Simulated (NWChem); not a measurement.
**Si2NH5F (SMILES F[SiH2]N[SiH2]) at UHF/3-21G**

What is the vertical ionisation energy of Si2NH5F at UHF/3-21G? 

Program for the calculation: NWChem 7.3.0.

5 further runs of the same task are left out: 2 that didn't finish, 3 set aside as unsound or not needed. Runs told in other sessions of the task aren't counted.

### Step 1. The structure to begin with

The species is Si2NH5F (9 atoms), meant as a doublet with charge 0. SMILES: `F[SiH2]N[SiH2]`. Geometry: relaxed at PBE0-D4/def2-TZVP. This is one conformer, not always the lowest.

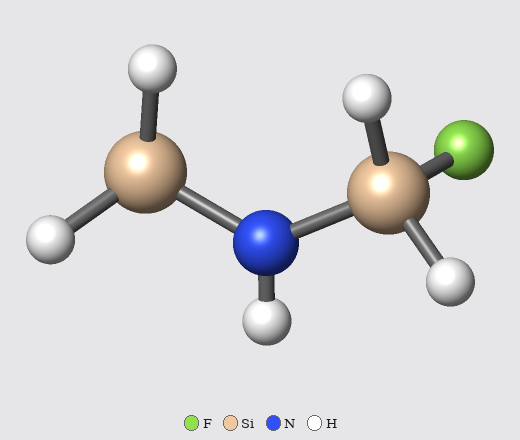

The structure, seen from a chosen angle (fluorine green, silicon light orange, nitrogen blue, hydrogen white).

### Step 2. Energy and forces at UHF/3-21G

work.nw reads:

```
start work
memory stack 880 mb heap 220 mb global 1100 mb

geometry noautosym nocenter noautoz
  F     -1.778200     1.208900    -1.181800
  Si    -0.288000     1.123600    -0.604900
  N      0.241500    -0.491400    -0.403000
  Si     0.023600    -1.533600     0.967900
  H      0.576300     1.799100    -1.598800
  H     -0.302800     1.779800     0.718800
  H      0.600400    -0.942200    -1.234500
  H     -0.246300    -0.650000     2.136200
  H      1.261800    -2.340700     1.182700
end

basis spherical bse
  * library 3-21G
end

scf
  doublet
  uhf
  thresh 1e-08
  maxiter 80
end

task scf gradient
```

Launch:

```sh
$ nwchem work.nw > work.out
```

Standard output:

```text
[...]
  functions       =    54
[...]
  wavefunction    = UHF
[...]
         Total SCF energy =   -730.822077532003
      One electron energy =  -1446.161348128952
      Two electron energy =    498.294003331222
 Nuclear repulsion energy =    217.045267265727
                       Sz =      0.5000
                 Sz(Sz+1) =      0.7500
                      S^2 =      0.7526
[...]
                         UHF ENERGY GRADIENTS
    atom               coordinates                        gradient
                 x          y          z           x          y          z
   1 F      -3.360311   2.284490  -2.233278    0.026169  -0.001551   0.010351
   2 Si     -0.544241   2.123296  -1.143095   -0.022035  -0.012957  -0.007084
   3 N       0.456369  -0.928611  -0.761560   -0.001022   0.004861   0.016280
   4 Si      0.044598  -2.898084   1.829066   -0.003235   0.008286  -0.012074
   5 H       1.089049   3.399806  -3.021294    0.000156   0.000134  -0.002093
   6 H      -0.572209   3.363334   1.358335   -0.001392   0.000742   0.001909
   7 H       1.134591  -1.780500  -2.332867   -0.000272  -0.002320  -0.003861
   8 H      -0.465440  -1.228322   4.036833    0.000445   0.001671  -0.001504
   9 H       2.384456  -4.423282   2.234979    0.001185   0.001133  -0.001924
[...]
```

Run time: 4.2 s. Hardware: 1 thread of Intel Xeon Platinum 8488C (Sapphire Rapids), shared host; peak memory 0.098 GiB.

### Step 3. The singlet cation: the energy at HF/3-21G

run.py reads:

```python
from ase import Atoms
from ase.calculators.nwchem import NWChem

atoms = Atoms(['F', 'Si', 'N', 'Si', 'H', 'H', 'H', 'H', 'H'], positions=[
    [-1.778200, 1.208900, -1.181800],
    [-0.288000, 1.123600, -0.604900],
    [0.241500, -0.491400, -0.403000],
    [0.023600, -1.533600, 0.967900],
    [0.576300, 1.799100, -1.598800],
    [-0.302800, 1.779800, 0.718800],
    [0.600400, -0.942200, -1.234500],
    [-0.246300, -0.650000, 2.136200],
    [1.261800, -2.340700, 1.182700],
])

calc = NWChem(
    label='geom',
    theory='scf',
    memory='2200 mb',
    basis='3-21G',
    basispar='spherical bse',
    charge=1,
    scf={'nopen': '0', 'rhf': None, 'thresh': '1e-08', 'maxiter': '80'},
    task='energy',
)
atoms.calc = calc

e = atoms.get_potential_energy()
print(f"E = {e:.6f} eV")
print("dipole (e A):", atoms.get_dipole_moment().round(4))
```

Launch:

```sh
$ export ASE_NWCHEM_COMMAND="nwchem PREFIX.nwi > PREFIX.nwo"
$ python run.py
```

Standard output:

```text
E = -19878.980621 eV
dipole (e A): [ 0.2569 -1.4643  0.618 ]
```

The calculator wrote geom.nwi:

```
title "geom"

permanent_dir geom

scratch_dir geom

start geom

geometry units angstrom nocenter noautosym noautoz
  F  -1.7782000000000000e+00 1.2089000000000001e+00 -1.1818000000000000e+00
  Si -2.8799999999999998e-01 1.1235999999999999e+00 -6.0489999999999999e-01
  N  2.4149999999999999e-01 -4.9140000000000000e-01 -4.0300000000000002e-01
  Si 2.3599999999999999e-02 -1.5336000000000001e+00 9.6789999999999998e-01
  H  5.7630000000000003e-01 1.7990999999999999e+00 -1.5988000000000000e+00
  H  -3.0280000000000001e-01 1.7798000000000000e+00 7.1879999999999999e-01
  H  6.0040000000000004e-01 -9.4220000000000004e-01 -1.2344999999999999e+00
  H  -2.4629999999999999e-01 -6.5000000000000002e-01 2.1362000000000001e+00
  H  1.2618000000000000e+00 -2.3407000000000000e+00 1.1827000000000001e+00
end

charge 1

memory 2200 mb

basis spherical bse noprint
   * library 3-21G
end

scf
  nopen 0
  rhf
  thresh 1e-08
  maxiter 80
end

task scf energy
```

geom.nwo:

```text
Northwest Computational Chemistry Package (NWChem) 7.3.0
             --------------------------------------------------------

           Job information
           ---------------

    nwchem branch   = 7.3.0
    use scalapack   = T
    input           = geom.nwi
    prefix          = geom.
    data base       = geom/geom.db
    status          = startup
    nproc           =        1

           Memory information
           ------------------

    heap     =     72089594 doubles =      550.0 Mbytes
    stack    =     72089599 doubles =      550.0 Mbytes
    global   =    144179200 doubles =     1100.0 Mbytes (distinct from heap & stack)
    total    =    288358393 doubles =     2200.0 Mbytes
    verify   = yes
    hardfail = no

           Directory information
           ---------------------

  0 permanent = geom
  0 scratch   = geom

[... 121 lines left out ...]
 Total energy =    -721.761708
[... 1 line left out ...]
 2-e energy   =     476.334910
[... 8 lines left out ...]
 Convergence threshold     :          1.000E-08
[... 13 lines left out ...]
       Final RHF  results
[... 3 lines left out ...]
      One-electron energy =  -1435.563715817028
[... 1 line left out ...]
 Nuclear repulsion energy =    217.045267265727
[... 42 lines left out ...]
                       ROHF Final Molecular Orbital Analysis
[... 234 lines left out ...]
  Mulliken analysis of the total density
  --------------------------------------

    Atom       Charge   Shell Charges
 -----------   ------   -------------------------------------------------------
    1 F    9     9.49   1.98  0.44  2.46  1.54  3.06
    2 Si  14    12.48   2.00  1.97  5.87  0.70  1.37  0.29  0.28
    3 N    7     8.24   1.99  0.35  1.78  1.40  2.72
[... 5 lines of this table left out ...]
    9 H    1     1.04   0.40  0.64

       Multipole analysis of the density wrt the origin
       ------------------------------------------------

     L   x y z        total         open         nuclear
     -   - - -        -----         ----         -------
     0   0 0 0      1.000000      0.000000     49.000000

     1   1 0 0      0.485539      0.000000    -30.472776
[... 8 lines of this table left out ...]
     2   0 0 2    -22.843086      0.000000    151.784378

 Task  times  cpu:        2.6s     wall:        2.6s
 Total times  cpu:        2.6s     wall:        2.6s
```

Wall time 3.6 s (1 thread of Intel Xeon Platinum 8488C (Sapphire Rapids), shared host); peak memory 0.098 GiB.

### Step 4. Summary of results

Level: UHF/3-21G.

| quantity | value |
| --- | --- |
| doublet Si2NH5F: total energy | -730.82208 Eh |
| doublet Si2NH5F: dipole moment | 1.80 D |
| doublet Si2NH5F: HOMO energy (highest over α and β) | -8.45 eV |
| doublet Si2NH5F: LUMO energy (lowest over α and β) | 1.40 eV |
| doublet Si2NH5F: ⟨S²⟩ | 0.753 |
| doublet Si2NH5F: largest force on an atom | 1.449 eV/Å |
| singlet cation: total energy | -730.53907 Eh |
| singlet cation: HOMO energy | -17.32 eV |
| singlet cation: LUMO energy | -6.91 eV |
| singlet cation: HOMO–LUMO gap | 10.41 eV |
| vertical ionisation energy (to the singlet cation) | 7.701 eV |

In words: Removing an electron at fixed nuclei costs 7.70 eV (178 kcal/mol). The largest force (doublet Si2NH5F) is 1.45 eV/Å: the shape isn't a stationary point for this species at this level. Mulliken charges (doublet Si2NH5F) run from -1.31 on N3 to +1.52 on Si2; they depend strongly on the basis.
